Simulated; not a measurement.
# TlZn2: a trial structure relaxed

Aim: relax TlZn2 from this start, AlB2 type (P6/mmm, No. 191), and see where it ends.

Computed with an electronic-structure code (DFT PBE, scalar-relativistic, plane waves, PAW, unless a step's input says otherwise).

## 1. The structure to begin with

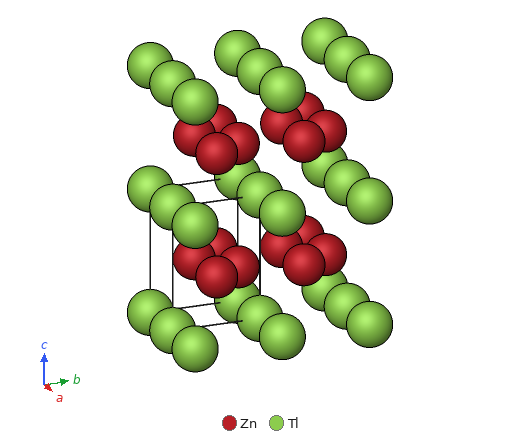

Start, viewed slightly off an axis; zinc red, thallium green. 2×2×2 cells are drawn. Atoms on the faces are drawn again on the opposite ones.

Coordinates:

```cif
data_structure
_symmetry_space_group_name_H-M 'P 1'
_symmetry_Int_Tables_number 1
_cell_length_a 3.8574
_cell_length_b 3.8574
_cell_length_c 4.1649
_cell_angle_alpha 90.000
_cell_angle_beta 90.000
_cell_angle_gamma 120.000
_cell_volume 53.67
loop_
_atom_site_label
_atom_site_type_symbol
_atom_site_fract_x
_atom_site_fract_y
_atom_site_fract_z
_atom_site_occupancy
Zn1 Zn 0.33333 0.66667 0.50000 1
Zn2 Zn 0.66667 0.33333 0.50000 1
Tl1 Tl 0.00000 0.00000 0.00000 1
```

## 2. A first look at the start

input.yaml

```yaml
crystal:
  lattice:
    - [3.8573606778, 0.0, 0.0]
    - [-1.9286803389, 3.3405723385, 0.0]
    - [0.0, 0.0, 4.1649243199]
  atoms:
    - { symbol: Zn, position: [0.3333333333, 0.6666666667, 0.5] }
    - { symbol: Zn, position: [0.6666666667, 0.3333333333, 0.5] }
    - { symbol: Tl, position: [0.0, 0.0, 0.0] }
basis:
  ecutwfc: 420
kpoints:
  mp_grid: { grid: [6, 6, 4] }
hamiltonian:
  xc: pbe
scf:
  occupations: { method: gaussian, width: 0.1 }
  lower_state_search: "off"
output:
  forces: true
  stress: true
  eigenvalues: true
```

On the command line:

```bash
$ dft run input.yaml --threads 1 --pin off --max-ram 2560MiB --backend cpu --events-out ev --progress --plain --runs-dir out
```

Output (excerpt; [...] marks lines left out):

```text
Warning: RAYON_NUM_THREADS=1 ignored (pool sized by the plan → 1); use --threads N
[...]
Pseudopotentials: kind: paw
Pseudopotential: Zn, paw, valence charge 12, recommended cutoff 420 eV (normal), Zn.paw
Pseudopotential: Tl, paw, valence charge 13, recommended cutoff 420 eV (normal), Tl.paw
Functional definition: PBE
[...]
Crystal: 3 atoms, lattice volume = 53.668 Å³
Basis set: ecut = 420 eV, 1057 PW (Γ), exchange–correlation on 54×54×60 points (8 copies of the dense FFT grid, shifted against one another)
Bands: 23, of which v1, the nominal top of the filled ones, is band 19 counted from 1 (18 counted from 0)
Symmetry: 24 space group operations
Space group: P6/mmm (ITA 191), of the structure as read, at distance tolerance 3.8e-5 Å
k-points: 21 of 144
[...]
SCF iter   1: F=—  HF=-18080.756454 eV  |F-HF|=—  |Δ(HF+E_count)|=         —  Δρ=2.50e-3  dr2=6.88e-3  ethr=1.77e-3  ⟨swp⟩=5.4  Hψ=2214  notcnv=0
[...]
SCF iter   8: F=-18080.753907 eV  HF=-18080.753907 eV  |F-HF|=3.24e-9  |Δ(HF+E_count)|=   5.04e-9  Δρ=3.19e-6  dr2=6.57e-9  ethr=2.70e-10  ⟨swp⟩=5.5  Hψ=1785  notcnv=0
[...]
SCF converged after 8 iterations
Free energy (F): -18080.753907 eV
[...]
E sigma→0 (E₀):  -18080.750902 eV
Entropy (-TS):   -0.006010 eV (-2.003 meV/atom)
Fermi energy:    12.298426 eV
[...]
--- Forces (eV/Å), atoms counted from 1 ---
  atom   1  Zn    -0.00000000     0.00000000    -0.00000000
  atom   2  Zn     0.00000000    -0.00000000     0.00000000
  atom   3  Tl    -0.00000000     0.00000000     0.00000000
[...]
--- Stress (GPa, compression-positive) ---
       25.964332      -0.000000       0.000000
       -0.000000      25.964332       0.000000
        0.000000       0.000000       6.354149
  P = ⅓ Tr σ = 19.4276 GPa (194.276 kbar)
--- Band table (eV; the first three rows and the last of 21) ---
  k-point 0: bands = ["0.2672", "0.4202", "0.4202", "0.5181", "0.5181", "1.2049", "3.7473", "3.9809", "3.9809", "4.0130", "4.0130", "4.2250", "4.2250", "4.8330", "4.8604", "4.8604", "10.5037", "11.2617", "15.8988", "15.8988", "16.1455", "16.1455", "17.8690"]
[...]
```

Run time: 1.1 s. Hardware: 1 thread of Intel Xeon 6975P-C (Granite Rapids), shared host; peak memory 0.35 GiB.

The probe gives pressure 19.4 GPa, largest force 0.00 eV/Å, gap on this mesh none (metal). With stress or forces this large, a rough relaxation on a coarse mesh goes ahead of the careful one.

## 3. Coarse relaxation

input.yaml, as its differences from that of step 2:

```diff
@@ -22 +22,6 @@
   eigenvalues: true
+relax:
+  adjacent_minimum: "off"
+  f_tol: 0.04
+  max_steps: 70
+  cell: { stress_tol: 0.4 }
```

On the command line:

```bash
$ dft run input.yaml --threads 1 --pin off --max-ram 2560MiB --backend cpu --events-out ev --progress --plain --runs-dir out
```

Output:

```text
Warning: RAYON_NUM_THREADS=1 ignored (pool sized by the plan → 1); use --threads N
Engine: dft, x86_64-unknown-linux-gnu
[... 4 set-up lines as earlier in the session ...]
  parameter kappa = 0.804
  parameter beta = 0.06672455060314922
  exchange = pbe_x(kappa = kappa, mu = beta*pi^2/3)
  correlation = pbe_c(beta = beta)
Crystal: 3 atoms, lattice volume = 53.668 Å³
Basis set: ecut = 420 eV, 1057 PW (Γ), exchange–correlation on 54×54×60 points (8 copies of the dense FFT grid, shifted against one another)
Bands: 23, of which v1, the nominal top of the filled ones, is band 19 counted from 1 (18 counted from 0)
[... 2 set-up lines as earlier in the session ...]
k-points: 21 of 144
Non-local potential: Zn, projectors of the file, l = 0: 2, l = 1: 2, l = 2: 3, l = 3: 1
Non-local potential: Tl, projectors of the file, l = 0: 2, l = 1: 2, l = 2: 2, l = 3: 1
PAW form: soft (Blöchl's): semilocal exchange-correlation on the pseudo side does not see the compensation charge
PAW one-centre angular grid: Zn, 590 points (default); XC on 64 Gauss nodes
PAW one-centre angular grid: Tl, 590 points (default); XC on 64 Gauss nodes
Initial density: superposition of atomic densities (neutral atoms: chi_scale 0, normalization atom), corrected by the library's trained network
Initial wavefunctions: pseudopotential atomic-orbital guess
Functional: x = pbe(κ = 0.804, μ = 0.2195149727645171), c = pbe(β = 0.06672455060314922)
SCF iter   1: F=—  HF=-18080.756454 eV  |F-HF|=—  |Δ(HF+E_count)|=         —  Δρ=2.50e-3  dr2=6.88e-3  ethr=1.77e-3  ⟨swp⟩=5.4  Hψ=2214  notcnv=0
preconditioner: auto → Kerker (q_TF=auto, 2.564 Å⁻¹)  [metal: Δε(μ)=0.040 eV  Ē_g=12.365 eV  σ=0.100 eV  W_gap=0.22  n_scr=20 (ndim 8)  ℏωp=30.8 eV  f_vac=0.000  D(μ)=1.21/eV (n_scr^D=8)]
SCF iter   2: F=—  HF=-18080.754943 eV  |F-HF|=—  |Δ(HF+E_count)|=   1.51e-3  Δρ=1.67e-3  dr2=3.29e-3  ethr=1.86e-5  ⟨swp⟩=2.0  Hψ=797  notcnv=0
SCF iter   3: F=—  HF=-18080.754170 eV  |F-HF|=—  |Δ(HF+E_count)|=   7.72e-4  Δρ=1.02e-3  dr2=5.26e-4  ethr=8.89e-6  ⟨swp⟩=2.0  Hψ=813  notcnv=0
SCF iter   4: F=—  HF=-18080.753943 eV  |F-HF|=—  |Δ(HF+E_count)|=   2.27e-4  Δρ=3.72e-4  dr2=6.18e-5  ethr=1.42e-6  ⟨swp⟩=2.0  Hψ=749  notcnv=0
SCF iter   5: F=—  HF=-18080.753909 eV  |F-HF|=—  |Δ(HF+E_count)|=   3.43e-5  Δρ=1.37e-4  dr2=1.43e-5  ethr=1.67e-7  ⟨swp⟩=2.0  Hψ=704  notcnv=0
SCF iter   6: F=—  HF=-18080.753907 eV  |F-HF|=—  |Δ(HF+E_count)|=   1.79e-6  Δρ=2.94e-5  dr2=8.63e-7  ethr=3.85e-8  ⟨swp⟩=2.5  Hψ=821  notcnv=0
SCF iter   7: F=—  HF=-18080.753907 eV  |F-HF|=—  |Δ(HF+E_count)|=   1.11e-7  Δρ=1.28e-5  dr2=1.13e-7  ethr=2.33e-9  ⟨swp⟩=2.1  Hψ=799  notcnv=0
SCF iter   8: F=-18080.753907 eV  HF=-18080.753907 eV  |F-HF|=3.24e-9  |Δ(HF+E_count)|=   5.04e-9  Δρ=3.19e-6  dr2=6.57e-9  ethr=2.70e-10  ⟨swp⟩=5.5  Hψ=1785  notcnv=0
SCF 1 converged in 8 iterations: F = -18080.753907 eV  dr2 = 6.57e-9
relax step   1: F+E_penalty+E_count = -18080.75390693 eV  Δ(F+E_penalty+E_count) = +0.000e0 eV  max|allowed force component| = 3.701e-17 eV/Å  Δτ_max = 0.0000 Å  P = +19.428 GPa  Ω = 53.668 Å³  (8 SCF iters, dr2 threshold 1.00e-7 eV, accepted)
Crystal: 3 atoms, lattice volume = 60.409 Å³
Basis set: ecut = 420 eV, 1203 PW (Γ), exchange–correlation on 54×54×60 points (8 copies of the dense FFT grid, shifted against one another)
Initial density: handed on by an earlier stage of this run
Initial wavefunctions: those handed on with the density
iter 1 solved again at ethr=1.31e-4 eV; its pass at ethr=3.10e-3 eV (dr2=4.86e-2 eV) is discarded
SCF iter   1: F=—  HF=-18081.421826 eV  |F-HF|=—  |Δ(HF+E_count)|=         —  Δρ=1.06e-2  dr2=4.97e-2  ethr=1.31e-4  ⟨swp⟩=1.1  Hψ=3037  notcnv=0
preconditioner: auto → Resta (q_TF=auto, 2.514 Å⁻¹)  ε∞=7.0  [insulator: Δε(μ)=0.190 eV  Ē_g=11.891 eV  σ=0.100 eV  W_gap=0.75  n_scr=20 (ndim 8)  ℏωp=29.1 eV  f_vac=0.000  D(μ)=0.55/eV (n_scr^D=0)  ε∞_Penn≈7.0]
SCF iter   2: F=—  HF=-18081.408849 eV  |F-HF|=—  |Δ(HF+E_count)|=   1.30e-2  Δρ=3.04e-3  dr2=5.18e-3  ethr=1.31e-4  ⟨swp⟩=2.0  Hψ=843  notcnv=0
SCF iter   3: F=—  HF=-18081.406058 eV  |F-HF|=—  |Δ(HF+E_count)|=   2.79e-3  Δρ=2.59e-3  dr2=3.49e-3  ethr=1.40e-5  ⟨swp⟩=2.4  Hψ=1014  notcnv=0
SCF iter   4: F=—  HF=-18081.405235 eV  |F-HF|=—  |Δ(HF+E_count)|=   8.23e-4  Δρ=7.93e-4  dr2=1.79e-4  ethr=9.42e-6  ⟨swp⟩=2.2  Hψ=761  notcnv=0
SCF iter   5: F=—  HF=-18081.405347 eV  |F-HF|=—  |Δ(HF+E_count)|=   1.12e-4  Δρ=1.93e-4  dr2=1.30e-5  ethr=4.83e-7  ⟨swp⟩=2.0  Hψ=753  notcnv=0
SCF iter   6: F=—  HF=-18081.405347 eV  |F-HF|=—  |Δ(HF+E_count)|=   8.52e-8  Δρ=3.16e-5  dr2=4.33e-7  ethr=3.51e-8  ⟨swp⟩=2.0  Hψ=855  notcnv=0
SCF iter   7: F=-18081.405347 eV  HF=-18081.405347 eV  |F-HF|=1.01e-9  |Δ(HF+E_count)|=   4.04e-7  Δρ=5.93e-6  dr2=2.56e-8  ethr=8.11e-10  ⟨swp⟩=6.3  Hψ=2181  notcnv=0
SCF 2 converged in 7 iterations: F = -18081.405347 eV  dr2 = 2.56e-8
relax step   2: F+E_penalty+E_count = -18081.40534735 eV  Δ(F+E_penalty+E_count) = -6.514e-1 eV  max|allowed force component| = 5.551e-17 eV/Å  Δτ_max = 0.0000 Å  P = +8.751 GPa  Ω = 60.409 Å³  energy of the carried Pulay correction = -3.912e-3 eV  (7 SCF iters, dr2 threshold 3.00e-7 eV, accepted)
Crystal: 3 atoms, lattice volume = 67.332 Å³
Basis set: ecut = 420 eV, 1293 PW (Γ), exchange–correlation on 54×54×60 points (8 copies of the dense FFT grid, shifted against one another)
iter 1 solved again at ethr=7.98e-5 eV; its pass at ethr=3.10e-3 eV (dr2=2.95e-2 eV) is discarded
SCF iter   1: F=—  HF=-18081.655030 eV  |F-HF|=—  |Δ(HF+E_count)|=         —  Δρ=8.26e-3  dr2=3.05e-2  ethr=7.98e-5  ⟨swp⟩=1.7  Hψ=3077  notcnv=0
preconditioner: auto → Resta (q_TF=auto, 2.469 Å⁻¹)  ε∞=6.9  [insulator: Δε(μ)=0.209 eV  Ē_g=11.354 eV  σ=0.100 eV  W_gap=0.54  n_scr=20 (ndim 8)  ℏωp=27.5 eV  f_vac=0.000  D(μ)=1.22/eV (n_scr^D=8)  ε∞_Penn≈6.9]
SCF iter   2: F=—  HF=-18081.647331 eV  |F-HF|=—  |Δ(HF+E_count)|=   7.70e-3  Δρ=1.79e-3  dr2=2.57e-3  ethr=7.98e-5  ⟨swp⟩=2.0  Hψ=701  notcnv=0
SCF iter   3: F=—  HF=-18081.645451 eV  |F-HF|=—  |Δ(HF+E_count)|=   1.88e-3  Δρ=1.83e-3  dr2=1.89e-3  ethr=6.93e-6  ⟨swp⟩=2.2  Hψ=936  notcnv=0
SCF iter   4: F=—  HF=-18081.644811 eV  |F-HF|=—  |Δ(HF+E_count)|=   6.40e-4  Δρ=4.47e-4  dr2=7.12e-5  ethr=5.11e-6  ⟨swp⟩=2.5  Hψ=846  notcnv=0
SCF iter   5: F=—  HF=-18081.644880 eV  |F-HF|=—  |Δ(HF+E_count)|=   6.93e-5  Δρ=1.00e-4  dr2=4.80e-6  ethr=1.93e-7  ⟨swp⟩=2.0  Hψ=778  notcnv=0
SCF iter   6: F=-18081.644880 eV  HF=-18081.644880 eV  |F-HF|=5.51e-8  |Δ(HF+E_count)|=   1.11e-7  Δρ=1.78e-5  dr2=1.95e-7  ethr=8.11e-10  ⟨swp⟩=5.8  Hψ=2794  notcnv=0
SCF 3 converged in 6 iterations: F = -18081.644880 eV  dr2 = 1.95e-7
relax step   3: F+E_penalty+E_count = -18081.64488031 eV  Δ(F+E_penalty+E_count) = -2.395e-1 eV  max|allowed force component| = 1.480e-16 eV/Å  Δτ_max = 0.0000 Å  P = +1.903 GPa  Ω = 67.332 Å³  energy of the carried Pulay correction = -7.481e-3 eV  (6 SCF iters, dr2 threshold 3.00e-7 eV, accepted)
[... from here on, the SCF cycles and remarks between the steps are left out ...]
relax step   4: F+E_penalty+E_count = -18081.67089861 eV  Δ(F+E_penalty+E_count) = -2.602e-2 eV  max|allowed force component| = 1.480e-16 eV/Å  Δτ_max = 0.0000 Å  P = +0.494 GPa  Ω = 69.010 Å³  energy of the carried Pulay correction = -8.272e-3 eV  (6 SCF iters, dr2 threshold 3.00e-7 eV, accepted)
relax step   5: F+E_penalty+E_count = -18081.72942677 eV  Δ(F+E_penalty+E_count) = -5.853e-2 eV  max|allowed force component| = 8.018e-17 eV/Å  Δτ_max = 0.0000 Å  P = -1.522 GPa  Ω = 70.065 Å³  energy of the carried Pulay correction = -8.712e-3 eV  (6 SCF iters, dr2 threshold 3.00e-7 eV, accepted)
relax step   6: F+E_penalty+E_count = -18081.74171723 eV  Δ(F+E_penalty+E_count) = -1.229e-2 eV  max|allowed force component| = 1.295e-16 eV/Å  Δτ_max = 0.0000 Å  P = -1.453 GPa  Ω = 68.600 Å³  energy of the carried Pulay correction = -7.995e-3 eV  (6 SCF iters, dr2 threshold 3.00e-7 eV, accepted)
relax step   7: F+E_penalty+E_count = -18081.75139251 eV  Δ(F+E_penalty+E_count) = -9.675e-3 eV  max|allowed force component| = 1.696e-16 eV/Å  Δτ_max = 0.0000 Å  P = +0.599 GPa  Ω = 65.692 Å³  energy of the carried Pulay correction = -6.576e-3 eV  (6 SCF iters, dr2 threshold 3.00e-7 eV, accepted)
relax step   8: F+E_penalty+E_count = -18081.75280512 eV  Δ(F+E_penalty+E_count) = -1.413e-3 eV  max|allowed force component| = 5.243e-17 eV/Å  Δτ_max = 0.0000 Å  P = +0.005 GPa  Ω = 66.290 Å³  energy of the carried Pulay correction = -6.868e-3 eV  (5 SCF iters, dr2 threshold 3.00e-7 eV, accepted)
relax step   9: F+E_penalty+E_count = -18081.77907140 eV  Δ(F+E_penalty+E_count) = -2.627e-2 eV  max|allowed force component| = 8.943e-17 eV/Å  Δτ_max = 0.0000 Å  P = +0.658 GPa  Ω = 66.290 Å³  stress off target by 8.95e-1 GPa  SCF on the basis re-selected at this cell (its energy is not comparable with the rows above)  (7 SCF iters)
relax step  10: F+E_penalty+E_count = -18081.78132727 eV  Δ(F+E_penalty+E_count) = -2.256e-3 eV  max|allowed force component| = 1.480e-16 eV/Å  Δτ_max = 0.0000 Å  P = +0.144 GPa  Ω = 67.069 Å³  energy of the carried Pulay correction = -3.022e-4 eV  (5 SCF iters, dr2 threshold 3.00e-7 eV, accepted)
iter 1 solved again at ethr=9.25e-8 eV; its pass at ethr=3.10e-3 eV (dr2=3.42e-5 eV) is discarded
SCF iter   1: F=—  HF=-18081.781300 eV  |F-HF|=—  |Δ(HF+E_count)|=         —  Δρ=2.48e-4  dr2=9.33e-7  ethr=9.25e-8  ⟨swp⟩=2.8  Hψ=3386  notcnv=0
preconditioner: auto → Resta (q_TF=auto, 2.471 Å⁻¹)  ε∞=7.1  [insulator: Δε(μ)=0.129 eV  Ē_g=11.154 eV  σ=0.100 eV  W_gap=0.56  n_scr=20 (ndim 8)  ℏωp=27.6 eV  f_vac=0.000  D(μ)=0.71/eV (n_scr^D=0)  ε∞_Penn≈7.1]
SCF iter   2: F=—  HF=-18081.781550 eV  |F-HF|=—  |Δ(HF+E_count)|=   2.50e-4  Δρ=1.28e-4  dr2=4.55e-7  ethr=2.52e-9  ⟨swp⟩=2.0  Hψ=740  notcnv=0
SCF iter   3: F=—  HF=-18081.781626 eV  |F-HF|=—  |Δ(HF+E_count)|=   7.62e-5  Δρ=4.70e-5  dr2=4.15e-8  ethr=1.23e-9  ⟨swp⟩=2.0  Hψ=699  notcnv=0
SCF iter   4: F=-18081.781638 eV  HF=-18081.781638 eV  |F-HF|=9.20e-9  |Δ(HF+E_count)|=   1.23e-5  Δρ=1.83e-6  dr2=1.73e-9  ethr=5.19e-12  ⟨swp⟩=3.0  Hψ=2086  notcnv=0
SCF 11 converged in 4 iterations: F = -18081.781638 eV  dr2 = 1.73e-9
relax step  11: F+E_penalty+E_count = -18081.78163826 eV  Δ(F+E_penalty+E_count) = -3.110e-4 eV  max|allowed force component| = 1.850e-16 eV/Å  Δτ_max = 0.0000 Å  P = +0.139 GPa  Ω = 67.069 Å³  stress off target by 1.78e-1 GPa  SCF on the basis re-selected at this cell (its energy is not comparable with the rows above)  (4 SCF iters)
basis re-selected at this cell: Δ(F+E_penalty+E_count) = -3.110e-4 eV, ΔP = -0.004 GPa vs the last step (what re-selecting the basis moved, of the pressure what is left beyond the Pulay correction that the steps carried, after the strain that the cell walked since its last selection, with what the two solves' SCF thresholds leave and, on support functions, any second-order correction that the steps lacked; it is no measure of the basis error at this ecutwfc). This SCF's stress stands 1.78e-1 GPa from its target on what of the cell is left free (relax.cell.stress_tol is 4.00e-1 GPa) and its largest allowed force component is 1.85e-16 eV/Å (relax.f_tol is 4.00e-2 eV/Å): within both
SCF converged after 4 iterations
Free energy (F): -18081.781638 eV
Harris-Foulkes:  -18081.781638 eV  (|F-HF|=9.20e-9)
Internal energy: -18081.778106 eV  (E = F + TS)
E sigma→0 (E₀):  -18081.779872 eV
Entropy (-TS):   -0.003533 eV (-1.178 meV/atom)
Fermi energy:    8.751125 eV
--- Per-component energies (eV) ---
  E_band       = 46.274623
  E_kinetic    = 594.286851
  E_local      = -4399.569431  (includes V_loc(G=0)·N_el)
  E_nonlocal   = 1538.787105
  E_hartree    = 1807.558414
  E_xc         = -504.586229
  E_vxc        = -245.101096  (∫ρ·V_xc dr)
  E_paw        = -13814.314840  (= ΣΔE_a)
  E_vpaw       = -1057.243544  (= ΣTr[D̂ρ^β])
  E_aug_tail   = -0.000731  (compensation charges beyond the density's cutoff)
  E_ewald      = -3303.939244
  E_smearing   = -0.003533  (= −TS)
  E_closure    = -0.000000  (closes the sum)
  Σ components = -18081.781638   (vs F -18081.781638, Δ=0.00e0)
--- Forces (eV/Å), atoms counted from 1 ---
  atom   1  Zn    -0.00000000    -0.00000000     0.00000000
  atom   2  Zn     0.00000000     0.00000000    -0.00000000
  atom   3  Tl     0.00000000    -0.00000000     0.00000000
  max |Σ_I F_I| component: 2.78e-17 eV/Å
--- Stress (GPa, compression-positive) ---
        0.178228      -0.000000      -0.000000
        0.000000       0.178228      -0.000000
       -0.000000      -0.000000       0.061977
  P = ⅓ Tr σ = 0.1395 GPa (1.395 kbar)
--- Band table (eV; the first three rows and the last of 21) ---
  k-point 0: bands = ["-2.5029", "-2.4373", "-2.4373", "-2.3702", "-2.3702", "-0.4264", "1.4961", "1.6185", "1.6185", "1.6310", "1.6310", "1.7513", "1.7513", "1.9681", "2.0150", "2.0150", "8.2413", "9.7879", "11.0945", "11.0945", "11.2649", "11.2649", "11.7292"]
  k-point 1: bands = ["-2.4379", "-2.4379", "-2.4157", "-2.4157", "-2.4102", "0.1611", "1.5388", "1.6200", "1.6200", "1.6323", "1.6323", "1.7904", "1.7904", "1.9918", "1.9918", "2.0099", "5.4004", "11.3253", "11.5144", "11.5144", "11.8050", "11.8050", "12.2359"]
  k-point 2: bands = ["-2.4601", "-2.4601", "-2.4386", "-2.4386", "-2.3232", "1.1143", "1.6229", "1.6229", "1.6323", "1.6323", "1.8381", "1.8381", "1.9590", "1.9590", "2.0520", "2.1072", "2.7725", "11.8191", "11.8191", "13.0075", "13.1691", "13.1691", "13.4699"]
  k-point 20: bands = ["-2.5145", "-2.5145", "-2.3914", "-2.3914", "-2.2619", "1.2182", "1.2192", "1.4873", "1.4873", "1.7099", "1.7099", "2.0066", "2.0066", "2.0526", "2.3083", "4.3216", "6.0651", "6.0651", "6.4467", "7.9604", "7.9604", "15.9404", "17.2168"]
--- Relaxed structure (9 steps of the walk, 9 accepted, 2 SCFs on fresh bases) ---
  F+E_penalty+E_count = -18081.78163826 eV   max|allowed force component| = 1.850e-16 eV/Å   (the final SCF, on the basis selected at the relaxed cell)
  cell:  # Å, volume = 67.0693 Å³
    - [4.43149336825604, 9.453643567333009e-33, -6.830692020620105e-18]
    - [-2.21574668412802, 3.8377858336119988, 3.4153460103100478e-18]
    - [-7.375331916018256e-18, -5.954329766300106e-33, 3.943600112411395]
  atoms:
    - { symbol: Zn, position: [0.33333333333333337, 0.6666666666666667, 0.5] }
    - { symbol: Zn, position: [0.6666666666666667, 0.33333333333333337, 0.5] }
    - { symbol: Tl, position: [-5.229865446352077e-34, 2.4662541273732794e-34, -1.4836824602749686e-67] }
```

It took 11 s on 1 thread of Intel Xeon 6975P-C (Granite Rapids), shared host; peak memory 0.38 GiB.

Relaxation path:

| step | E - E(step 1) (eV/cell) | largest force component (eV/Å) | pressure (GPa) | volume (Å³) |
| --- | --- | --- | --- | --- |
| 1 | 0.0000 | 0.0000 | 19.43 | 53.67 |
| 2 | -0.6514 | 0.0000 | 8.75 | 60.41 |
| 3 | -0.8910 | 0.0000 | 1.90 | 67.33 |
| 4 | -0.9170 | 0.0000 | 0.49 | 69.01 |
| 5 | -0.9755 | 0.0000 | -1.52 | 70.06 |
| 6 | -0.9878 | 0.0000 | -1.45 | 68.60 |
| 7 | -0.9975 | 0.0000 | 0.60 | 65.69 |
| 8 | -0.9989 | 0.0000 | 0.01 | 66.29 |
| 9 | -1.0252 | 0.0000 | 0.66 | 66.29 |
| 10 | -1.0274 | 0.0000 | 0.14 | 67.07 |
| 11 | -1.0277 | 0.0000 | 0.14 | 67.07 |

Step 1 is the start. Steps 9, 11 each repeat the geometry before them on a plane-wave basis chosen anew, so the energy can jump there without any move.

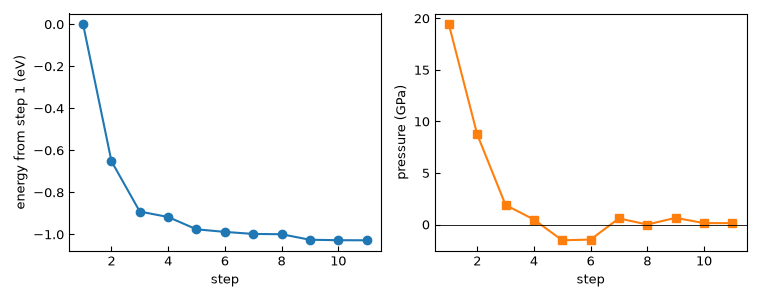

Energy and pressure along the relaxation.

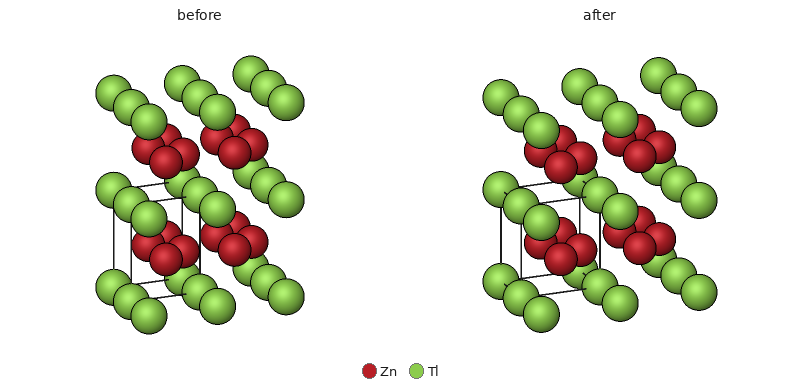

The structure before (left) and after (right) the relaxation, drawn at the same scale.

|  | before | after | change |
| --- | --- | --- | --- |
| a (Å) | 3.857 | 4.431 | +14.9 % |
| b (Å) | 3.857 | 4.431 | +14.9 % |
| c (Å) | 4.165 | 3.944 | -5.3 % |
| volume (Å³/atom) | 17.89 | 22.36 | +25.0 % |
| shortest distance (Å) | 2.227 | 2.559 | +14.9 % |
| space group (0.01 Å) | P6/mmm | P6/mmm | same |

Forces and stress were held to the start's 24 operations: a distortion of lower symmetry was not tested.

[end of part 1 of 2]
